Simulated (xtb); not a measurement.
Energy and gradient calculation, with input and output: CH₃GeN

The run: energy and gradient calculation of CH₃GeN (Ge(CN)H3), multiplicity 3, SMILES [H][Ge]([H])([H])[C]#N. Method and program: GFN2-xTB (xtb 6.7.1).

The geometry is that of the parent species in another charge or spin state. The geometry comes from this level: GFN2-xTB.

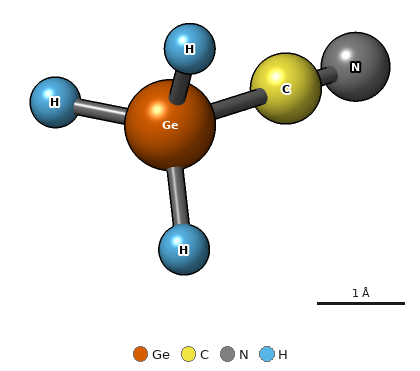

**Figure 1.** The structure as given in the input (ball-and-stick view, seen at a tilt). Sticks mark near contacts. Bond lengths as drawn: C–Ge 1.91 Å, C–N 1.14 Å and Ge–H 1.49 Å.

**The input (struc.xyz)**
```
6
CH3GeN
Ge    -0.00475000     0.00428000    -0.60442000
C      0.01080000    -0.01025000     1.30157000
N      0.01938000    -0.01637000     2.44610000
H      1.41280000     0.01656000    -1.06008000
H     -0.72708000     1.23370000    -1.03177000
H     -0.71115000    -1.22793000    -1.05140000
```

**File .CHRG**
```
0
```

**File .UHF**
```
2
```

Run as:
```bash
xtb struc.xyz --grad --json | tee xtb.out
```

**Output**
```
* xtb version 6.7.1
   ID    Z sym.   atoms
    1   32 Ge     1
    2    6 C      2
    3    7 N      3
    4    1 H      4-6

           -------------------------------------------------
          |                Calculation Setup                |
           -------------------------------------------------

          program call               : xtb struc.xyz --grad --json
          coordinate file            : struc.xyz
          omp threads                :                     1

           -------------------------------------------------
          |                 G F N 2 - x T B                 |
           -------------------------------------------------

      * Hamiltonian:
        H0-scaling (s, p, d)           1.850000    2.230000    2.230000
        zeta-weighting                 0.500000
      * Dispersion:
        s8                             2.700000
        a1                             0.520000
        a2                             5.000000
        s9                             5.000000
      * Repulsion:
        kExp                           1.500000    1.000000
        rExp                           1.000000
      * Coulomb:
        alpha                          2.000000
        third order                    shell-resolved
        anisotropic                    true
        a3                             3.000000
        a5                             4.000000
        cn-shift                       1.200000
        cn-exp                         4.000000
        max-rad                        5.000000

          ...................................................
          :                      SETUP                      :
          :.................................................:
          :  # basis functions                  21          :
          :  # atomic orbitals                  20          :
          :  # shells                           10          :
          :  # electrons                        16          :
          :  max. iterations                   250          :
          :  Hamiltonian                  GFN2-xTB          :
          :  restarted?                      false          :
          :  GBSA solvation                  false          :
          :  PC potential                    false          :
          :  electronic temp.          300.0000000     K    :
          :  accuracy                    1.0000000          :
          :  -> integral cutoff          0.2500000E+02      :
          :  -> integral neglect         0.1000000E-07      :
          :  -> SCF convergence          0.1000000E-05 Eh   :
          :  -> wf. convergence          0.1000000E-03 e    :
          :  Broyden damping             0.4000000          :
          :  net charge                          0          :
          :  unpaired electrons                  2          :
          ...................................................

 iter      E             dE          RMSdq      gap      omega  full diag
   1     -7.9657126 -0.796571E+01  0.723E+00    0.00       0.0  T
   2     -7.6360354  0.329677E+00  0.827E+00    0.00       1.0  T
   3     -8.3859505 -0.749915E+00  0.302E+00    0.00       1.0  T
   4     -8.3833939  0.255658E-02  0.267E+00    0.00       1.0  T
   5     -8.3933218 -0.992790E-02  0.116E+00    0.00       1.0  T
   6     -8.3936014 -0.279530E-03  0.273E-01    0.00       1.0  T
   7     -8.3939554 -0.353992E-03  0.328E-01    0.00       1.0  T
   8     -8.3939450  0.103093E-04  0.138E-01    0.00       1.0  T
   9     -8.3939623 -0.172247E-04  0.911E-02    0.00       1.0  T
  10     -8.3939645 -0.227512E-05  0.182E-02    0.00       2.2  T
  11     -8.3939647 -0.181148E-06  0.398E-03    0.00      10.3  T
  12     -8.3939647 -0.614860E-08  0.148E-03    0.00      27.5  T
  13     -8.3939647 -0.691369E-09  0.351E-04    0.00     116.3  T
  14     -8.3939647 -0.243716E-10  0.144E-05    0.00    2835.3  T

   *** convergence criteria satisfied after 14 iterations ***

         #    Occupation            Energy/Eh            Energy/eV
      -------------------------------------------------------------
         1        2.0000           -0.6533469             -17.7785
       ...           ...                  ...                  ...
         3        2.0000           -0.5144289             -13.9983
         4        2.0000           -0.4858419             -13.2204
         5        2.0000           -0.4858145             -13.2197
         6        2.0000           -0.4584790             -12.4758
         7        2.0000           -0.4584481             -12.4750
         8        1.0000           -0.4346046             -11.8262
         9        0.5013           -0.2328054              -6.3350 (HOMO)
        10        0.4987           -0.2327958              -6.3347 (LUMO)
        11                         -0.1500580              -4.0833
        12                         -0.1084131              -2.9501
        13                         -0.1083155              -2.9474
        14                          0.0264476               0.7197
       ...                                ...                  ...
        20                          1.0207113              27.7750
      -------------------------------------------------------------
                  HL-Gap            0.0000097 Eh            0.0003 eV
             Fermi-level           -0.3395027 Eh           -9.2383 eV

 transition dipole moment (au) for excitation:           8           9
     X       Y       Z
   0.1834   0.0595  -0.0013  total (au/Debye):    0.193   0.490
 dE (eV)             :    5.491
 oscillator strength :  0.70726E-02

 SCC (total)                   0 d,  0 h,  0 min,  0.002 sec
 SCC setup                      ...        0 min,  0.000 sec (  2.130%)
 Dispersion                     ...        0 min,  0.000 sec (  1.058%)
 classical contributions        ...        0 min,  0.000 sec (  0.430%)
 integral evaluation            ...        0 min,  0.000 sec ( 10.805%)
 iterations                     ...        0 min,  0.001 sec ( 54.677%)
 molecular gradient             ...        0 min,  0.000 sec ( 15.248%)
 printout                       ...        0 min,  0.000 sec ( 15.281%)

         :::::::::::::::::::::::::::::::::::::::::::::::::::::
         ::                     SUMMARY                     ::
         :::::::::::::::::::::::::::::::::::::::::::::::::::::
         :: total energy              -8.260033978522 Eh    ::
         :: gradient norm              0.187442204933 Eh/a0 ::
         :: HOMO-LUMO gap              0.000263543269 eV    ::
         ::.................................................::
         :: SCC energy                -8.393964196677 Eh    ::
         :: -> isotropic ES            0.002004460224 Eh    ::
         :: -> anisotropic ES          0.002102315039 Eh    ::
         :: -> anisotropic XC          0.004452094630 Eh    ::
         :: -> dispersion             -0.002460714380 Eh    ::
         :: repulsion energy           0.133930218155 Eh    ::
         :: add. restraining           0.000000000000 Eh    ::
         :: total charge               0.000000000006 e     ::
         :::::::::::::::::::::::::::::::::::::::::::::::::::::

           -------------------------------------------------
          |                Property Printout                |
           -------------------------------------------------

    * Orbital Energies and Occupations

         #    Occupation            Energy/Eh            Energy/eV
      -------------------------------------------------------------
         1        2.0000           -0.6533469             -17.7785
         2        2.0000           -0.6402828             -17.4230
         3        2.0000           -0.5144289             -13.9983
         4        2.0000           -0.4858419             -13.2204
         5        2.0000           -0.4858145             -13.2197
         6        2.0000           -0.4584790             -12.4758
         7        2.0000           -0.4584481             -12.4750
         8        1.0000           -0.4346046             -11.8262
         9        0.5013           -0.2328054              -6.3350 (HOMO)
        10        0.4987           -0.2327958              -6.3347 (LUMO)
        11                         -0.1500580              -4.0833
        12                         -0.1084131              -2.9501
        13                         -0.1083155              -2.9474
        14                          0.0264476               0.7197
        15                          0.0499129               1.3582
        16                          0.0499715               1.3598
        17                          0.8171812              22.2366
        18                          0.9926511              27.0114
        19                          0.9930556              27.0224
        20                          1.0207113              27.7750
      -------------------------------------------------------------
                  HL-Gap            0.0000097 Eh            0.0003 eV
             Fermi-level           -0.3395027 Eh           -9.2383 eV

     #   Z          covCN         q      C6AA      α(0)
     1  32 Ge       3.718     0.121   169.369    23.365
     2   6 C        1.806     0.023    30.605     8.940
     3   7 N        0.912    -0.163    24.511     7.160
     4   1 H        0.940     0.006     2.951     2.686
     5   1 H        0.940     0.006     2.949     2.685
     6   1 H        0.940     0.006     2.950     2.685

 Mol. C6AA /au·bohr⁶  :        814.517034
 Mol. C8AA /au·bohr⁸  :      38084.483916
 Mol. α(0) /au        :         47.519984

Wiberg/Mayer (AO) data.
largest (>0.10) Wiberg bond orders for each atom

 ---------------------------------------------------------------------------
     #   Z sym  total        # sym  WBO       # sym  WBO       # sym  WBO
 ---------------------------------------------------------------------------
     1  32 Ge   3.491 --     2 C    0.853     5 H    0.823     4 H    0.823
                             6 H    0.823     3 N    0.169
     2   6 C    3.390 --     3 N    2.465     1 Ge   0.853
     3   7 N    2.701 --     2 C    2.465     1 Ge   0.169
     4   1 H    0.985 --     1 Ge   0.823
     5   1 H    0.986 --     1 Ge   0.823
     6   1 H    0.986 --     1 Ge   0.823
 ---------------------------------------------------------------------------

Topologies differ in total number of bonds
Writing topology from bond orders to xtbtopo.mol

molecular dipole:
                 x           y           z       tot (Debye)
 q only:       -0.007       0.006      -0.871
   full:       -0.009       0.008      -1.157       2.942
molecular quadrupole (traceless):
                xx          xy          yy          xz          yz          zz
 q only:        1.585      -0.000       1.586      -0.037       0.031      -3.171
  q+dip:        1.534      -0.000       1.535      -0.037       0.033      -3.069
   full:        1.755      -0.002       1.760      -0.040       0.034      -3.515

           -------------------------------------------------
          | TOTAL ENERGY               -8.260033978522 Eh   |
          | GRADIENT NORM               0.187442204933 Eh/α |
          | HOMO-LUMO GAP               0.000263543269 eV   |
           -------------------------------------------------

------------------------------------------------------------------------
------------------------------------------------------------------------
 total:
 *  cpu-time:     0 d,  0 h,  0 min,  0.008 sec
 * ratio c/w:     1.000 speedup
 SCF:
 *  cpu-time:     0 d,  0 h,  0 min,  0.002 sec
 * ratio c/w:     1.000 speedup
```

**Standard error**
```
normal termination of xtb
```

**Results in brief**

- outcome: converged
- electrons treated: 16
- total energy: −8.260034 hartree
- dispersion energy: −0.002461 hartree
- basis functions: 21
- largest force: 6.980 eV/Å
- dipole moment: 2.94 D
- hardware: 1 thread of AMD EPYC (Zen 5), 64 GiB of memory available, shared host
- peak memory: 0.073 GiB
